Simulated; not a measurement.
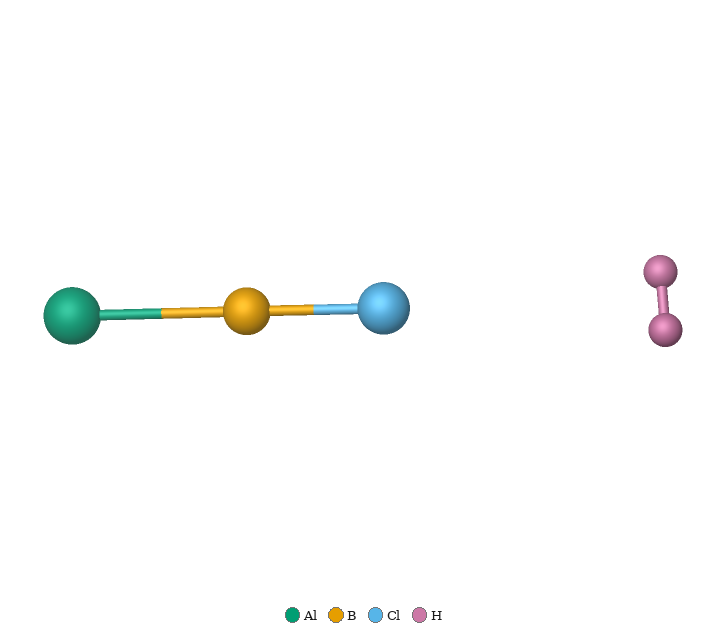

State: neutral, doublet. Computed geometry: PBE0-D4/def2-TZVP optimisation. No frequency run is at hand to confirm it as a minimum. Properties computed with UKS PBE0-D4/def2-TZVPP.

Give the HOMO energy (Kohn–Sham orbital) at this level.

−5.10 eV.

Estimate the ⟨S²⟩ of the determinant.

0.757.

A run of the PBE0-D4/def2-TZVPP calculation behind this (5 atoms in its input) took 35 s (wall time) on 2 threads of Intel Xeon Platinum 8175M. The host was shared, so the time is rough. The program was a development build.
